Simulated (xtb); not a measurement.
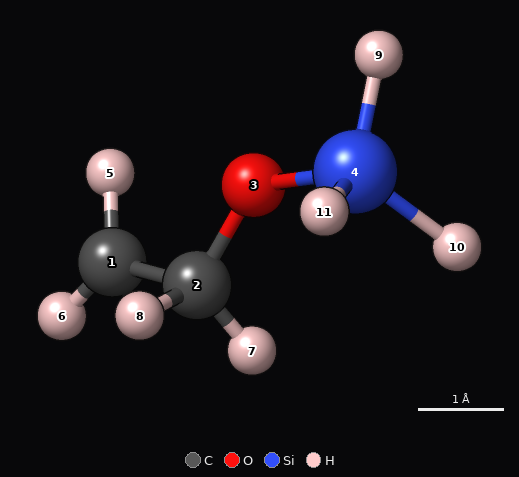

The input geometry (ball-and-stick view, seen at a tilt; atoms are numbered from 1 in the order of the input).

## Geometry relaxation of C$_{2}$H$_{7}$OSi (part 1 of 3)

System: C$_{2}$H$_{7}$OSi, multiplicity 2.
Method: GFN2-xTB (xtb 6.7.1).

### The input (geom.xyz)
```
11
C2H7OSi
C     -1.60435     1.23344     0.43736
C     -0.87140     0.04979     0.00310
O      0.50117     0.27456     0.11199
Si     1.70149    -0.80826    -0.25717
H     -0.99923     2.18207     0.68056
H     -2.58419     1.41572     0.42674
H     -1.17145    -0.23130    -0.96899
H     -1.22920    -0.73519     0.78823
H      2.84033    -0.03094     0.03898
H      1.57572    -1.11132    -1.79325
H      1.58159    -2.04598     0.41810
```

### File .CHRG
```
0
```

### File .UHF
```
1
```

Launch command:
```bash
xtb geom.xyz --ohess crude > geom.out 2> xtb.err
```

### The program's output
```
* xtb version 6.7.1
   ID    Z sym.   atoms
    1    6 C      1, 2
    2    8 O      3
    3   14 Si     4
    4    1 H      5-11

           -------------------------------------------------
          |                Calculation Setup                |
           -------------------------------------------------

          program call               : xtb geom.xyz --ohess crude
          coordinate file            : geom.xyz
          omp threads                :                     1

           -------------------------------------------------
          |                 G F N 2 - x T B                 |
           -------------------------------------------------

      * Hamiltonian:
        H0-scaling (s, p, d)           1.850000    2.230000    2.230000
        zeta-weighting                 0.500000
      * Dispersion:
        s8                             2.700000
        a1                             0.520000
        a2                             5.000000
        s9                             5.000000
      * Repulsion:
        kExp                           1.500000    1.000000
        rExp                           1.000000
      * Coulomb:
        alpha                          2.000000
        third order                    shell-resolved
        anisotropic                    true
        a3                             3.000000
        a5                             4.000000
        cn-shift                       1.200000
        cn-exp                         4.000000
        max-rad                        5.000000

          ...................................................
          :                      SETUP                      :
          :.................................................:
          :  # basis functions                  29          :
          :  # atomic orbitals                  28          :
          :  # shells                           16          :
          :  # electrons                        25          :
          :  max. iterations                   250          :
          :  Hamiltonian                  GFN2-xTB          :
          :  restarted?                      false          :
          :  GBSA solvation                  false          :
          :  PC potential                    false          :
          :  electronic temp.          300.0000000     K    :
          :  accuracy                    1.0000000          :
          :  -> integral cutoff          0.2500000E+02      :
          :  -> integral neglect         0.1000000E-07      :
          :  -> SCF convergence          0.1000000E-05 Eh   :
          :  -> wf. convergence          0.1000000E-03 e    :
          :  Broyden damping             0.4000000          :
          :  net charge                          0          :
          :  unpaired electrons                  1          :
          ...................................................

 iter      E             dE          RMSdq      gap      omega  full diag
   1    -13.6455430 -0.136455E+02  0.707E+00    3.87       0.0  T
   2    -13.7294429 -0.838998E-01  0.406E+00    3.09       1.0  T
   3    -13.7317653 -0.232241E-02  0.211E+00    3.75       1.0  T
   4    -13.7321138 -0.348524E-03  0.716E-01    3.55       1.0  T
   5    -13.7322398 -0.125962E-03  0.313E-01    3.69       1.0  T
   6    -13.7325404 -0.300631E-03  0.101E-01    3.58       1.0  T
   7    -13.7325420 -0.159859E-05  0.473E-02    3.58       1.0  T
   8    -13.7325454 -0.335019E-05  0.189E-02    3.58       1.6  T
   9    -13.7325462 -0.839589E-06  0.462E-03    3.57       6.5  T
  10    -13.7325462 -0.271861E-07  0.171E-03    3.57      17.6  T
  11    -13.7325462 -0.788458E-08  0.456E-04    3.57      66.1  T
  12    -13.7325462 -0.243160E-09  0.194E-04    3.57     155.5  T

   *** convergence criteria satisfied after 12 iterations ***

         #    Occupation            Energy/Eh            Energy/eV
      -------------------------------------------------------------
         1        2.0000           -0.7533949             -20.5009
       ...           ...                  ...                  ...
         7        2.0000           -0.5108960             -13.9022
         8        2.0000           -0.4536168             -12.3435
         9        2.0000           -0.4487594             -12.2114
        10        2.0000           -0.4399452             -11.9715
        11        2.0000           -0.4251022             -11.5676
        12        2.0000           -0.4103791             -11.1670
        13        1.0000           -0.3115100              -8.4766 (HOMO)
        14                         -0.1801396              -4.9018 (LUMO)
        15                         -0.1702762              -4.6335
        16                         -0.1512655              -4.1161
        17                         -0.0502213              -1.3666
        18                         -0.0270526              -0.7361
       ...                                ...                  ...
        28                          0.8176880              22.2504
      -------------------------------------------------------------
                  HL-Gap            0.1313704 Eh            3.5748 eV
             Fermi-level           -0.3033846 Eh           -8.2555 eV

 SCC (total)                   0 d,  0 h,  0 min,  0.013 sec
 SCC setup                      ...        0 min,  0.000 sec (  1.158%)
 Dispersion                     ...        0 min,  0.000 sec (  0.670%)
 classical contributions        ...        0 min,  0.000 sec (  0.264%)
 integral evaluation            ...        0 min,  0.002 sec ( 12.338%)
 iterations                     ...        0 min,  0.007 sec ( 53.177%)
 molecular gradient             ...        0 min,  0.004 sec ( 29.890%)
 printout                       ...        0 min,  0.000 sec (  2.282%)

         :::::::::::::::::::::::::::::::::::::::::::::::::::::
         ::                     SUMMARY                     ::
         :::::::::::::::::::::::::::::::::::::::::::::::::::::
         :: total energy             -13.585202205744 Eh    ::
         :: gradient norm              0.150854514485 Eh/a0 ::
         :: HOMO-LUMO gap              3.574769717587 eV    ::
         ::.................................................::
         :: SCC energy               -13.732543750822 Eh    ::
         :: -> isotropic ES            0.033578611354 Eh    ::
         :: -> anisotropic ES          0.004518735852 Eh    ::
         :: -> anisotropic XC          0.003434947173 Eh    ::
         :: -> dispersion             -0.005443506308 Eh    ::
         :: repulsion energy           0.147341545078 Eh    ::
         :: add. restraining           0.000000000000 Eh    ::
         :: total charge              -0.000000000000 e     ::
         :::::::::::::::::::::::::::::::::::::::::::::::::::::

      -----------------------------------------------------------
     |                   =====================                   |
     |                        A N C O P T                        |
     |                   =====================                   |
     |               Approximate Normal Coordinate               |
     |                Rational Function Optimizer                |
      -----------------------------------------------------------
      -----------------------------------------------------------
     |                   =====================                   |
     |                        A N C O P T                        |
     |                   =====================                   |
     |               Approximate Normal Coordinate               |
     |                Rational Function Optimizer                |
      -----------------------------------------------------------

          ...................................................
          :                      SETUP                      :
          :.................................................:
          :   optimization level             crude          :
          :   max. optcycles                   200          :
          :   ANC micro-cycles                  20          :
          :   degrees of freedom                27          :
          :.................................................:
          :   RF solver                   davidson          :
          :   write xtbopt.log                true          :
          :   linear?                        false          :
          :   energy convergence         0.5000000E-03 Eh   :
          :   grad. convergence          0.1000000E-01 Eh/α :
          :   maxmium RF displ.          1.0000000          :
          :   Hlow (freq-cutoff)         0.1000000E-01      :
          :   Hmax (freq-cutoff)         5.0000000          :
          :   S6 in model hess.         20.0000000          :
          ...................................................

generating ANC from exact Hessian ...
Using Lindh-Hessian (1995)
 Shifting diagonal of input Hessian by    7.8334550473922529E-003
 Lowest  eigenvalues of input Hessian
    0.000000    0.000000    0.000000    0.000000    0.000000    0.000000
    0.010000    0.015129    0.017236    0.022091    0.026267    0.027181
    0.037704    0.047837    0.050613    0.061241    0.082404    0.089360
 Highest eigenvalues
    0.794424    1.056674    1.107961    1.334584    1.544937    1.774670

........................................................................
.............................. CYCLE    1 ..............................
........................................................................

 iter      E             dE          RMSdq      gap      omega  full diag
   1    -13.7325462 -0.137325E+02  0.329E-05    3.57       0.0  T
   2    -13.7325462 -0.535572E-11  0.156E-05    3.57    1932.3  T
   3    -13.7325462 -0.570211E-12  0.812E-06    3.57    3715.5  T
     SCC iter.                  ...        0 min,  0.003 sec
     gradient                   ...        0 min,  0.004 sec
 * total energy  :   -13.5852022 Eh     change       -0.1616325E-09 Eh
   gradient norm :     0.1508548 Eh/α   predicted     0.0000000E+00 (-100.00%)
   displ. norm   :     0.2426427 α      lambda       -0.2645089E-01
   maximum displ.:     0.1065252 α      in ANC's #11, #24, #20, ...

........................................................................
.............................. CYCLE    2 ..............................
........................................................................

 iter      E             dE          RMSdq      gap      omega  full diag
   1    -13.7383857 -0.137384E+02  0.512E-01    3.77       0.0  T
   2    -13.7384363 -0.506432E-04  0.328E-01    3.82       1.0  T
   3    -13.7384460 -0.970793E-05  0.891E-02    3.80       1.0  T
   4    -13.7384481 -0.205366E-05  0.378E-02    3.82       1.0  T
   5    -13.7384494 -0.134996E-05  0.594E-03    3.81       5.1  T
   6    -13.7384494 -0.265994E-07  0.262E-03    3.82      11.5  T
   7    -13.7384494 -0.419158E-08  0.755E-04    3.81      39.9  T
   8    -13.7384494 -0.474888E-09  0.288E-04    3.82     104.8  T
     SCC iter.                  ...        0 min,  0.004 sec
     gradient                   ...        0 min,  0.004 sec
 * total energy  :   -13.6026575 Eh     change       -0.1745532E-01 Eh
   gradient norm :     0.0535717 Eh/α   predicted    -0.1400409E-01 ( -19.77%)
   displ. norm   :     0.1312197 α      lambda       -0.5377079E-02
   maximum displ.:     0.0597563 α      in ANC's #18, #24, #20, ...

........................................................................
.............................. CYCLE    3 ..............................
........................................................................

 iter      E             dE          RMSdq      gap      omega  full diag
   1    -13.7448238 -0.137448E+02  0.274E-01    3.87       0.0  T
   2    -13.7448410 -0.171944E-04  0.177E-01    3.89       1.0  T
   3    -13.7448441 -0.309916E-05  0.507E-02    3.89       1.0  T
   4    -13.7448450 -0.850790E-06  0.224E-02    3.90       1.3  T
   5    -13.7448454 -0.403296E-06  0.371E-03    3.90       8.1  T
   6    -13.7448454 -0.104520E-07  0.139E-03    3.90      21.6  T
   7    -13.7448454 -0.806203E-09  0.401E-04    3.90      75.1  T
   8    -13.7448454 -0.507455E-09  0.999E-05    3.90     301.8  T
     SCC iter.                  ...        0 min,  0.004 sec
     gradient                   ...        0 min,  0.004 sec
 * total energy  :   -13.6053304 Eh     change       -0.2672887E-02 Eh
   gradient norm :     0.0157733 Eh/α   predicted    -0.2734833E-02 (   2.32%)
   displ. norm   :     0.0556880 α      lambda       -0.4601552E-03
   maximum displ.:     0.0229934 α      in ANC's #17, #14, #1, ...

........................................................................
.............................. CYCLE    4 ..............................
........................................................................
```

Time and hardware: the xtb run behind this (11 atoms in its input) took 0.67 s on one thread of Intel Xeon at 2.5 GHz (Skylake/Cascade Lake). The host was shared, so the time is rough.
